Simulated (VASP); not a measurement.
# A VASP study of Cs2LiP (revPBE + D3(BJ)): structure first, properties next, part 2 of 4

What structure does Cs2LiP take at this level, and what are its properties? The cell is generated by rule, not measured, and may not be a known phase. The atoms of the start are displaced at random from the sites of a Cmmm cell.

VASP 6.6.1, plane waves and PAW; the level of theory is named at each step.

So far. Step 2 (Rough relaxation of the start cell): It ends with a largest force of 0.014 eV/Å and a pressure of -0.04 GPa.

### 4. Second relaxation

Level of this step: revPBE with D3(BJ); plane waves and PAW (Cs_sv, Li_sv, P); invented cell (VASP).

The basis stayed that of the start cell while the cell moved. A rerun from the cell reached resets it; the error of the finite cutoff stays. The mesh changes with the cell too.

The input, INCAR:

```
SYSTEM = Cs2LiP
PREC = Accurate
ENCUT = 650
EDIFF = 1E-06
NELM = 100
ISMEAR = 0
SIGMA = 0.05
LREAL = .FALSE.
ALGO = Normal
GGA = RE
IVDW = 12
NBANDS = 19
LORBIT = 11
LWAVE = .FALSE.
LCHARG = .FALSE.
KPAR = 2
IBRION = 2
NSW = 60
ISIF = 3
EDIFFG = -0.01
```

The input, POSCAR:

```
Cs2LiP
1.0
    4.0338028752     -4.3026170724      1.1963586564
    3.3082414397      3.1849826421      0.0005615749
    1.1884355941     -1.4403798097      5.8100937637
Cs Li P
2 1 1
Direct
    0.0747570029      0.0998672951      0.0887369589
    0.4169032017      0.6064445514      0.4192277174
    0.7436750226      0.8966532740      0.7583089583
    0.7693997727      0.3972718795      0.7370913655
```

The input, KPOINTS:

```
Automatic mesh
0
Gamma
4 4 4
0 0 0
```

PAW data sets: Cs_sv, Li_sv and P (PBE family, release 64).

On the command line:

```
$ mpirun -np 2 vasp_std
```

Output:

```text
[... set-up lines as in an earlier step ...]
 entering main loop
       N       E                     dE             d eps       ncg     rms          rms(c)
DAV:   1     0.176867104526E+03    0.17687E+03   -0.11792E+04  1368   0.138E+03
DAV:   2     0.664767886610E+01   -0.17022E+03   -0.16562E+03  1768   0.229E+02
DAV:   3    -0.112469933345E+02   -0.17895E+02   -0.17862E+02  2133   0.730E+01
DAV:   4    -0.121704367979E+02   -0.92344E+00   -0.92018E+00  2175   0.137E+01
DAV:   5    -0.122408356302E+02   -0.70399E-01   -0.70395E-01  2007   0.247E+00    0.512E+00
DAV:   6    -0.980171658783E+01    0.24391E+01   -0.63472E+00  1675   0.739E+00    0.293E+00
DAV:   7    -0.957756158777E+01    0.22416E+00   -0.14967E+00  1836   0.442E+00    0.150E+00
DAV:   8    -0.956265816346E+01    0.14903E-01   -0.26283E-01  1648   0.187E+00    0.553E-01
DAV:   9    -0.955284443842E+01    0.98137E-02   -0.11453E-01  1894   0.126E+00    0.405E-01
DAV:  10    -0.955500626875E+01   -0.21618E-02   -0.10309E-02  1663   0.447E-01    0.193E-01
DAV:  11    -0.955430982342E+01    0.69645E-03   -0.12149E-02  1777   0.335E-01    0.510E-02
DAV:  12    -0.955430532450E+01    0.44989E-05   -0.14878E-03  1692   0.158E-01    0.670E-02
DAV:  13    -0.955429906833E+01    0.62562E-05   -0.10582E-04  1693   0.509E-02    0.818E-03
DAV:  14    -0.955430511586E+01   -0.60475E-05   -0.13734E-05  1631   0.210E-02    0.731E-03
DAV:  15    -0.955430478921E+01    0.32665E-06   -0.41528E-06  1480   0.835E-03
   1 F= -.11008072E+02 E0= -.11008072E+02  d E =-.110081E+02
 curvature:   0.00 expect dE= 0.000E+00 dE for cont linesearch  0.000E+00
 trial: gam= 0.00000 g(F)=  0.269E-02 g(S)=  0.356E-02 ort = 0.000E+00 (trialstep = 0.100E+01)
 search vector abs. value=  0.625E-02
 bond charge predicted
       N       E                     dE             d eps       ncg     rms          rms(c)
DAV:   1    -0.957336303210E+01   -0.19058E-01   -0.44523E-01  1398   0.398E+00    0.382E-01
DAV:   2    -0.956968417624E+01    0.36789E-02   -0.12796E-02  1883   0.661E-01    0.210E-01
DAV:   3    -0.956793033869E+01    0.17538E-02   -0.45785E-03  1771   0.348E-01    0.638E-02
DAV:   4    -0.956790332179E+01    0.27017E-04   -0.27783E-04  1711   0.853E-02    0.320E-02
DAV:   5    -0.956789970945E+01    0.36123E-05   -0.17683E-05  2037   0.256E-02    0.122E-02
DAV:   6    -0.956789921838E+01    0.49106E-06   -0.60426E-06  1521   0.140E-02
   2 F= -.11013104E+02 E0= -.11013104E+02  d E =-.503269E-02
[... from here on, the cycles between the ionic steps are left out ...]
   3 F= -.11016237E+02 E0= -.11016237E+02  d E =-.816548E-02
   4 F= -.11020128E+02 E0= -.11020128E+02  d E =-.389136E-02
   5 F= -.11024981E+02 E0= -.11024981E+02  d E =-.874394E-02
   6 F= -.11027365E+02 E0= -.11027365E+02  d E =-.238396E-02
   7 F= -.11027740E+02 E0= -.11027740E+02  d E =-.275934E-02
   8 F= -.11029528E+02 E0= -.11029528E+02  d E =-.178793E-02
   9 F= -.11030132E+02 E0= -.11030132E+02  d E =-.239156E-02
  10 F= -.11030157E+02 E0= -.11030157E+02  d E =-.241647E-02
  11 F= -.11030773E+02 E0= -.11030773E+02  d E =-.615862E-03
  12 F= -.11031880E+02 E0= -.11031880E+02  d E =-.172346E-02
  13 F= -.11032025E+02 E0= -.11032025E+02  d E =-.186820E-02
  14 F= -.11032376E+02 E0= -.11032376E+02  d E =-.350554E-03
  15 F= -.11033005E+02 E0= -.11033005E+02  d E =-.980103E-03
  16 F= -.11032357E+02 E0= -.11032357E+02  d E =-.331709E-03
  17 F= -.11033079E+02 E0= -.11033079E+02  d E =-.105390E-02
  18 F= -.11033235E+02 E0= -.11033235E+02  d E =-.156358E-03
  19 F= -.11033531E+02 E0= -.11033531E+02  d E =-.452020E-03
  20 F= -.11033326E+02 E0= -.11033326E+02  d E =-.247075E-03
  21 F= -.11033581E+02 E0= -.11033581E+02  d E =-.502506E-03
  22 F= -.11033803E+02 E0= -.11033803E+02  d E =-.221313E-03
 trial-energy change:   -0.000221  1 .order   -0.000219   -0.000253   -0.000185
 step:   5.4468(harm=  5.4468)  dis= 0.01148  next Energy=   -11.034050 (dE=-0.469E-03)
 bond charge predicted
       N       E                     dE             d eps       ncg     rms          rms(c)
DAV:   1    -0.960009123682E+01   -0.46829E-02   -0.74466E-01  1368   0.544E+00    0.227E-01
DAV:   2    -0.960081793598E+01   -0.72670E-03   -0.23744E-02  1589   0.868E-01    0.133E-01
DAV:   3    -0.960033336901E+01    0.48457E-03   -0.18151E-03  2084   0.221E-01    0.619E-02
DAV:   4    -0.960021580812E+01    0.11756E-03   -0.37999E-04  1686   0.104E-01    0.238E-02
DAV:   5    -0.960021413958E+01    0.16685E-05   -0.22123E-05  2256   0.243E-02    0.989E-03
DAV:   6    -0.960021347630E+01    0.66327E-06   -0.25698E-06  1314   0.948E-03
  23 F= -.11034050E+02 E0= -.11034050E+02  d E =-.468474E-03
 curvature:  -8.09 expect dE=-0.360E-03 dE for cont linesearch -0.597E-06
 trial: gam= 0.32133 g(F)=  0.109E-04 g(S)=  0.335E-04 ort =-0.614E-05 (trialstep = 0.227E+01)
 search vector abs. value=  0.933E-04
 reached required accuracy - stopping structural energy minimisation
```

It took 6.3 min on 2 MPI ranks of Intel Xeon 6975P-C (Granite Rapids), shared host; peak memory 0.86 GiB.

From OUTCAR (step 4):

```text
  LATTYP: Found a triclinic cell.
 ALAT       =     6.1028077719
 B/A-ratio  =     1.0044312159
 C/A-ratio  =     0.7524782280
 COS(alpha) =     0.0104581989
 COS(beta)  =     0.0232891503
 COS(gamma) =     0.5159676610

The static configuration has the point symmetry C_1 .

 Found     36 irreducible k-points:

   k-points           NKPTS =     36   k-points in BZ     NKDIM =     36   number of bands    NBANDS=     19

   dimension x,y,z NGX =    50 NGY =   40 NGZ =   54
   dimension x,y,z NGXF=   100 NGYF=   80 NGZF=  108

   ENCUT  =  650.0 eV  47.77 Ry    6.91 a.u.  12.51  9.55 12.69*2*pi/ulx,y,z

   NELECT =      26.0000    total number of electrons

 Edisp (eV)   -1.43840

 E-fermi :   2.1998

 k-point     1 :       0.0000    0.0000    0.0000
  band No.  band energies     occupation
    ...
      9      -7.1027      2.00000
     10      -5.8300      2.00000
     11       1.1338      2.00000
     12       1.3490      2.00000
     13       1.3554      2.00000
     14       2.8258      0.00000
     15       4.2370      0.00000
     16       6.0727      0.00000
     17       6.0829      0.00000
     18       6.2884      0.00000
    ...

 k-point     2 :       0.2500   -0.0000   -0.0000
  band No.  band energies     occupation
    ...
      9      -7.0417      2.00000
     10      -5.6259      2.00000
     11       1.0226      2.00000
     12       1.2547      2.00000
     13       1.5159      2.00000
     14       3.7804      0.00000
     15       3.9090      0.00000
     16       5.3109      0.00000
     17       5.6696      0.00000
     18       6.2245      0.00000
    ...

 Edisp (eV)   -1.43384

  Total      -0.01672    -0.00197    -0.03575    -0.02100    -0.01250    -0.00344
  in kB      -0.17979    -0.02121    -0.38455    -0.22589    -0.13447    -0.03699
  external pressure =       -0.20 kB  Pullay stress =        0.00 kB

  energy-cutoff  :      650.00
  volume of cell :      148.96
      direct lattice vectors                 reciprocal lattice vectors
     4.104453185 -4.306439491  1.226841411     0.124905628 -0.130166866 -0.059685818
     3.366488836  3.203721993  0.058220704     0.155444731  0.148756330  0.002114791
     1.281600130 -1.421422738  5.781963336    -0.028068234  0.026121474  0.185594727

 POSITION                                       TOTAL-FORCE (eV/Angst)
 -----------------------------------------------------------------------------------
      0.90065     -0.06090      0.59827        -0.002822     -0.001953      0.001797
      4.31628     -0.42554      2.96234         0.006716      0.006956     -0.002013
      6.99991     -1.49320      5.31349        -0.008626     -0.003997      0.000627
      5.31280     -3.09306      5.28522         0.004731     -0.001006     -0.000412
 -----------------------------------------------------------------------------------
    total drift:                                0.000176      0.000325      0.000042

  FREE ENERGIE OF THE ION-ELECTRON SYSTEM (eV)
  ---------------------------------------------------
  free  energy   TOTEN  =       -11.0340498928 eV

  energy  without entropy=      -11.0340498928  energy(sigma->0) =      -11.03404989

 total charge
# of ion       s       p       d       tot
------------------------------------------
    1        1.844   4.693   0.053   6.589
    2        1.844   4.693   0.053   6.590
    3        2.039   0.064   0.000   2.103
    4        1.029   1.449   0.000   2.479
--------------------------------------------------
tot          6.755  10.900   0.106  17.761

[... 2 parts as in an earlier step ...]

[... 7 further parts left out ...]
```

The gap is read on the k-mesh alone, so it is an upper bound where the band edges lie off the mesh.

Step by step (22 of 23):

| step | energy less that of the first step (eV) | largest force (eV/Å) | pressure (GPa) | volume (Å³) |
| --- | --- | --- | --- | --- |
| 1 | 0.0000 | 0.1985 | 0.17 | 147.12 |
| 2 | -0.0050 | 0.1607 | 0.06 | 147.94 |
| 3 | -0.0082 | 0.1347 | -0.16 | 149.63 |
| 4 | -0.0121 | 0.1114 | -0.14 | 149.48 |
| 5 | -0.0169 | 0.0625 | -0.08 | 149.03 |
| 6 | -0.0193 | 0.0534 | 0.02 | 148.26 |
| 7 | -0.0197 | 0.0540 | 0.08 | 147.79 |
| 8 | -0.0215 | 0.0444 | 0.05 | 148.05 |
| 9 | -0.0221 | 0.0394 | 0.01 | 148.37 |
| 10 | -0.0221 | 0.0401 | 0.02 | 148.31 |
| 11 | -0.0227 | 0.0372 | -0.01 | 148.59 |
| 13 | -0.0240 | 0.0278 | -0.13 | 149.80 |
| 14 | -0.0243 | 0.0247 | -0.10 | 149.63 |
| 15 | -0.0249 | 0.0247 | -0.03 | 149.10 |
| 16 | -0.0243 | 0.0344 | 0.11 | 148.05 |
| 17 | -0.0250 | 0.0269 | 0.00 | 148.84 |
| 18 | -0.0252 | 0.0260 | 0.01 | 148.74 |
| 19 | -0.0255 | 0.0233 | 0.03 | 148.43 |
| 20 | -0.0253 | 0.0184 | 0.09 | 147.81 |
| 21 | -0.0255 | 0.0215 | 0.05 | 148.24 |
| 22 | -0.0257 | 0.0163 | 0.03 | 148.44 |
| 23 | -0.0260 | 0.0099 | -0.02 | 148.96 |

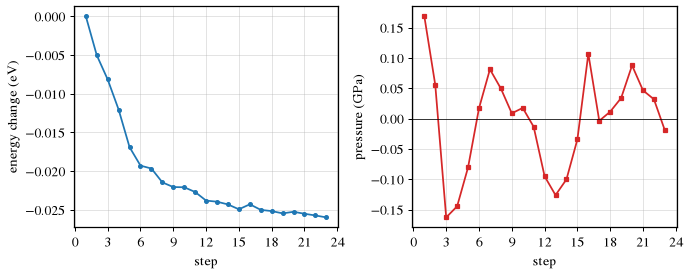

Energy and pressure along the relaxation.

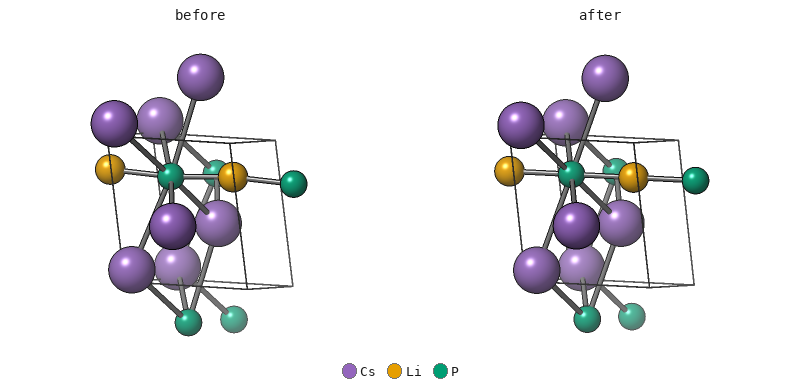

The structure before and after the relaxation, drawn at the same scale.

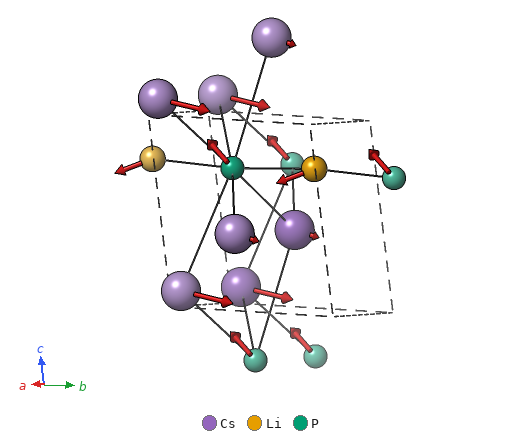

Displacements in the relaxation, exaggerated, measured against the changing cell; the longest in the cell stands for 0.16 Å. Some periodic images of atoms are drawn too.

| cell as run | before | after | change |
| --- | --- | --- | --- |
| a (Å) | 6.018 | 6.074 | +0.9 % |
| b (Å) | 4.592 | 4.648 | +1.2 % |
| c (Å) | 6.103 | 6.090 | -0.2 % |
| α (°) | 91.33 | 89.80 | -1.7 % |
| β (°) | 60.76 | 60.04 | -1.2 % |
| γ (°) | 90.74 | 89.81 | -1.0 % |
| volume (Å³/atom) | 36.78 | 37.24 | +1.3 % |

The atoms that moved most (Å, as changes of fractional coordinates times the final cell):

| atom | dx | dy | dz | length |
| --- | --- | --- | --- | --- |
| Cs1 | 0.144 | 0.067 | -0.012 | 0.159 |
| P4 | -0.127 | -0.005 | 0.056 | 0.139 |
| Li3 | -0.043 | -0.085 | -0.036 | 0.102 |
| Cs2 | 0.026 | 0.023 | -0.008 | 0.036 |

Final coordinates:

```
Cs Li P
1.0
     4.10445   -4.30644    1.22684
     3.36649    3.20372    0.05822
     1.28160   -1.42142    5.78196
Cs Li P
2 1 1
Direct
  0.08471 0.13221 0.08417
  0.41771 0.61391 0.41753
  0.75155 0.87721 0.75068
  0.75076 0.37691 0.75099
```

A gap read on the k-mesh alone can miss the band edges.

Numbers from this step:

```yaml
irreducible_k_points: 36
free_energy_toten: -11.03 eV
fermi_energy: 2.200 eV
pressure: -0.01952 GPa
metallic: no
valence_top_at_k: 0, 0.5, 0.5
conduction_bottom_at_k: 0, 0, 0
least_direct_gap_at_k: 0, 0, 0
scf_cycles_over_all_ionic_steps: 160
gap_on_the_k_mesh: 0.8557 eV
least_direct_gap_on_the_k_mesh: 1.470 eV
```

It ends with a largest force of 0.010 eV/Å and a pressure of -0.02 GPa.

### 5. Density, ELF and potential (revPBE + D3(BJ))

A single point on the relaxed cell gives a clean self-consistent state, with density, ELF and potential written out.

INCAR, as its differences from that of step 4:

```diff
@@ -14,7 +14,5 @@
 LWAVE = .FALSE.
-LCHARG = .FALSE.
-KPAR = 2
-IBRION = 2
-NSW = 60
-ISIF = 3
-EDIFFG = -0.01
+LCHARG = .TRUE.
+ISIF = 2
+LELF = .TRUE.
+LVHAR = .TRUE.
```

The input, POSCAR:

```
Cs2LiP
1.0
    4.1044531854     -4.3064394911      1.2268414110
    3.3664888358      3.2037219930      0.0582207037
    1.2816001304     -1.4214227380      5.7819633365
Cs Li P
2 1 1
Direct
    0.0847142068      0.1322068170      0.0841663233
    0.4177081829      0.6139060970      0.4175290673
    0.7515536250      0.8772127099      0.7506768217
    0.7507589851      0.3769113760      0.7509927879
```

KPOINTS is that of step 4.

On the command line:

```
$ mpirun -np 2 vasp_std
```

Output:

```text
[banner, memory and clock lines left out]
running    2 mpi-ranks, on    1 nodes
 distrk:  each k-point on    2 cores,    1 groups
 distr:  one band on    1 cores,    2 groups

 POSCAR found type information on POSCAR CsLiP
 POSCAR found :  3 types and       4 ions
 [... a notice as in an earlier step ...]

 LDA part: xc-table for (Slater+PW92), standard interpolation
|                                                                             |
|           W    W    AA    RRRRR   N    N  II  N    N   GGGG   !!!           |
|           W    W   A  A   R    R  NN   N  II  NN   N  G    G  !!!           |
|           W    W  A    A  R    R  N N  N  II  N N  N  G       !!!           |
|           W WW W  AAAAAA  RRRRR   N  N N  II  N  N N  G  GGG   !            |
|           WW  WW  A    A  R   R   N   NN  II  N   NN  G    G                |
|           W    W  A    A  R    R  N    N  II  N    N   GGGG   !!!           |
|                                                                             |
|     The number of bands has been changed from the values supplied in        |
|     The orbitals not found in the WAVECAR file will be initialized with     |
|     random numbers, which is usually adequate. For correlated               |
|     calculations, however, you should redo the groundstate calculation.     |
|     I found NBANDS = 19. Now, NBANDS = 20.                                  |
|                                                                             |

 POSCAR, INCAR and KPOINTS ok, starting setup
 FFT: planning ... GRIDC
 FFT: planning ... GRID_SOFT
 FFT: planning ... GRID
 WAVECAR not read
 entering main loop
       N       E                     dE             d eps       ncg     rms          rms(c)
DAV:   1     0.178223029454E+03    0.17822E+03   -0.11649E+04  1440   0.130E+03
DAV:   2     0.690506632795E+01   -0.17132E+03   -0.16672E+03  1864   0.222E+02
DAV:   3    -0.112136369579E+02   -0.18119E+02   -0.18079E+02  2260   0.705E+01
DAV:   4    -0.121938370639E+02   -0.98020E+00   -0.97675E+00  2380   0.132E+01
DAV:   5    -0.122623493122E+02   -0.68512E-01   -0.68510E-01  2020   0.230E+00    0.510E+00
DAV:   6    -0.983357931839E+01    0.24288E+01   -0.62460E+00  1688   0.699E+00    0.288E+00
DAV:   7    -0.962189449295E+01    0.21168E+00   -0.14789E+00  1940   0.413E+00    0.151E+00
DAV:   8    -0.961023401075E+01    0.11660E-01   -0.26267E-01  1672   0.176E+00    0.533E-01
DAV:   9    -0.960113063806E+01    0.91034E-02   -0.15089E-01  1944   0.138E+00    0.480E-01
DAV:  10    -0.960177188234E+01   -0.64124E-03   -0.10087E-02  1720   0.445E-01    0.217E-01
DAV:  11    -0.960068563984E+01    0.10862E-02   -0.14861E-02  1844   0.350E-01    0.533E-02
DAV:  12    -0.960069600516E+01   -0.10365E-04   -0.19128E-03  1744   0.176E-01    0.806E-02
DAV:  13    -0.960068467654E+01    0.11329E-04   -0.11109E-04  1728   0.499E-02    0.175E-02
DAV:  14    -0.960068956451E+01   -0.48880E-05   -0.19951E-05  2028   0.190E-02    0.769E-03
DAV:  15    -0.960068912893E+01    0.43558E-06   -0.28480E-06  1416   0.724E-03
   1 F= -.11034526E+02 E0= -.11034526E+02  d E =-.857664E-13
```

The job ended after 40 s (2 MPI ranks; peak memory 0.6 GiB).

Parts of OUTCAR (step 5):

```text
   k-points           NKPTS =     36   k-points in BZ     NKDIM =     36   number of bands    NBANDS=     20

   ENCUT  =  650.0 eV  47.77 Ry    6.91 a.u.  12.63  9.66 12.66*2*pi/ulx,y,z

   NELECT =      26.0000    total number of electrons

 E-fermi :   2.2105

 k-point     1 :       0.0000    0.0000    0.0000
  band No.  band energies     occupation
    ...
      9      -7.1027      2.00000
     10      -5.8309      2.00000
     11       1.1329      2.00000
     12       1.3484      2.00000
     13       1.3548      2.00000
     14       2.8255      0.00000
     15       4.2366      0.00000
     16       6.0728      0.00000
     17       6.0828      0.00000
     18       6.2897      0.00000
    ...

 Edisp (eV)   -1.43384

  Total      -0.00804     0.00630    -0.02926    -0.02068    -0.01277    -0.00308
  in kB      -0.08645     0.06772    -0.31466    -0.22247    -0.13730    -0.03310
  external pressure =       -0.11 kB  Pullay stress =        0.00 kB

 POSITION                                       TOTAL-FORCE (eV/Angst)
 -----------------------------------------------------------------------------------
      0.90065     -0.06090      0.59827        -0.002205     -0.001457      0.001677
      4.31628     -0.42554      2.96234         0.006659      0.006626     -0.001990
      6.99991     -1.49320      5.31349        -0.009246     -0.004536      0.000678
      5.31280     -3.09306      5.28522         0.004792     -0.000633     -0.000365
 -----------------------------------------------------------------------------------
    total drift:                                0.000109     -0.000190      0.000111

  FREE ENERGIE OF THE ION-ELECTRON SYSTEM (eV)
  ---------------------------------------------------
  free  energy   TOTEN  =       -11.0345255454 eV

  energy  without entropy=      -11.0345255454  energy(sigma->0) =      -11.03452555

[... 2 parts as in an earlier step ...]

[... 13 further parts left out ...]
```

Numbers from this step:

| Item | Value |
| --- | --- |
| SCF cycles | 15 |
| bands | 20 |
| Fermi energy | 2.211 eV |
| pressure | -0.01111 GPa |
| gap on the k-mesh | 0.8561 eV |
| least direct gap on the k-mesh | 1.471 eV |

Valence electrons inside each PAW sphere by angular momentum. Sphere charges, by row:

| atom | s (e) | p (e) | d (e) | tot (e) |
| --- | --- | --- | --- | --- |
| Cs1 | 1.844 | 4.693 | 0.053 | 6.589 |
| Cs2 | 1.844 | 4.693 | 0.053 | 6.59 |
| Li3 | 2.039 | 0.064 | 0 | 2.103 |
| P4 | 1.029 | 1.45 | 0 | 2.479 |

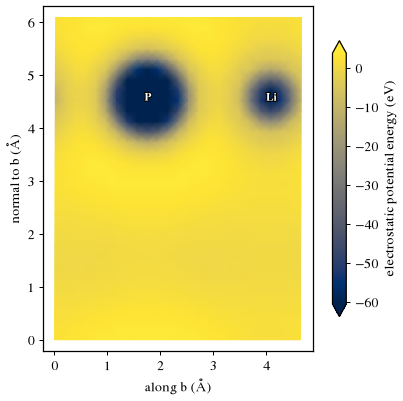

Electrostatic potential energy in the bc plane at fractional x = 0.751, with atoms of Li and P within 0.2 Å of it. With pseudopotentials it is smooth inside the atoms' cores, unlike the true potential.

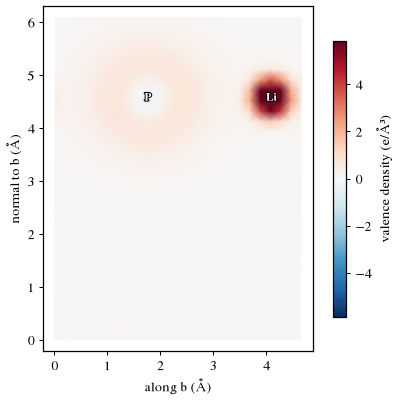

Valence density in the bc plane at fractional x = 0.751, with atoms of Li and P within 0.2 Å of it. It is the smooth field of the valence electrons, not physical close to the nuclei.

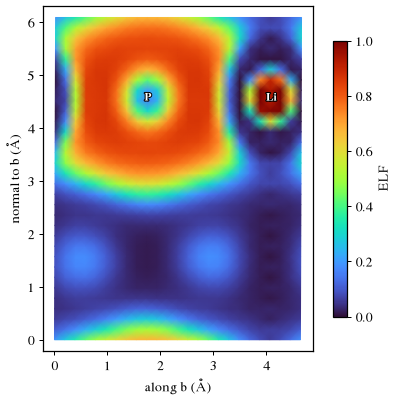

ELF in the bc plane at fractional x = 0.751, with atoms of Li and P within 0.2 Å of it. It is the smooth field of the valence electrons, not physical close to the nuclei.

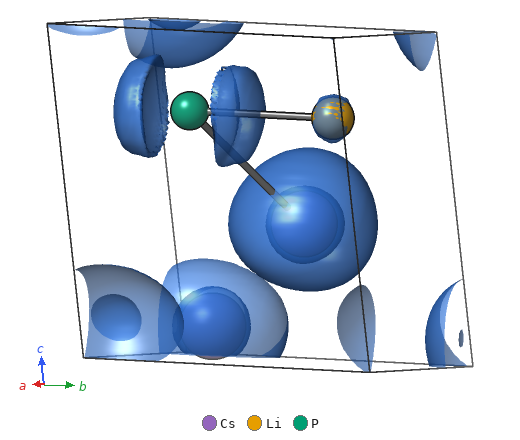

Surface of ELF = 0.85. Bonds to atoms that aren't drawn are left out.

In this run the pressure is -0.01 GPa, small enough to go on.

(Continued in part 3 of 4.)

[Lines on the potential files, build, host, timing and source positions are cut from VASP's logs without a mark.]

[Logs are printed without paths, hosts, clocks, repeated set-up lines and the standing remarks that a program may print on its own settings, such as how far it seeks lower states.]

[Hosts, paths, dates, database ids (printed as entryN), source tags and the programs' standing remarks are cut or masked in the printed files.]

[A measured line is paired with the nearest computed mode of its activity, which favours agreement.]

[In band tables of VASP the shares of atoms and orbitals are scaled to a sum of 1 inside the atoms' spheres.]
